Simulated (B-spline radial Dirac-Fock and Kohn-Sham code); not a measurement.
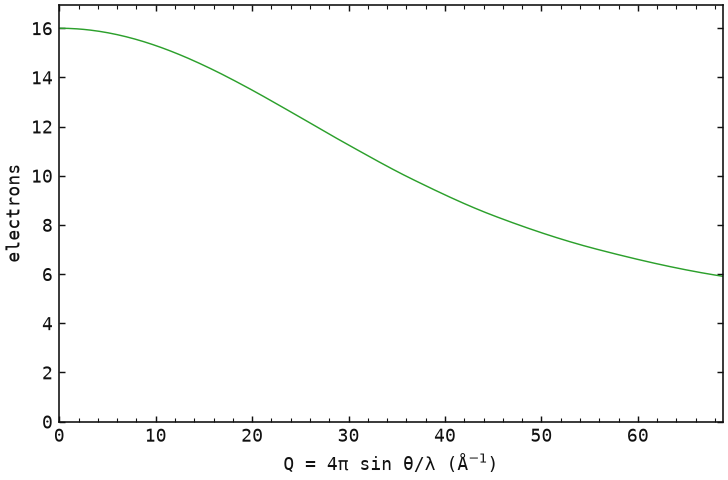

The X-ray form factor f against Q. The calculation used the spherical Dirac–Fock density (average of configuration) (a radial B-spline solver).

Q: The nuclear charge is 93. What is the species?

A: Np⁷⁷⁺: f(0) = 16 electrons, so the charge is 93 − 16 = +77.

Q: Where has f fallen to half its forward value?

A: Near Q = 48.0 Å⁻¹.
